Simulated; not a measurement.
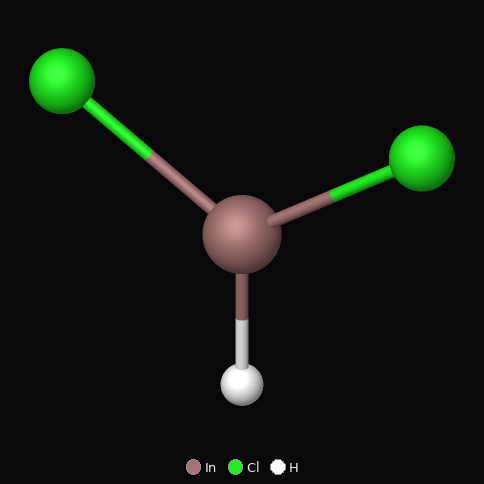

Sticks follow a distance rule. Harmonic vibrations computed with RKS PBE0-D4/def2-TZVP, core potentials on In at a stationary point of the same level.

Q: Minimum or transition state?

A: A minimum: no imaginary frequency, and the lowest mode lies at 101 cm⁻¹.

Q: List the wavenumbers.

A: 6 modes: 101, 362, 367, 379, 466, 1910 cm⁻¹.

The PBE0-D4/def2-TZVP vibrational analysis behind this (4 atoms in its input) took 17 s of wall time on 8 threads of Arm Neoverse V1. The host was shared with other jobs. The program was a development build.
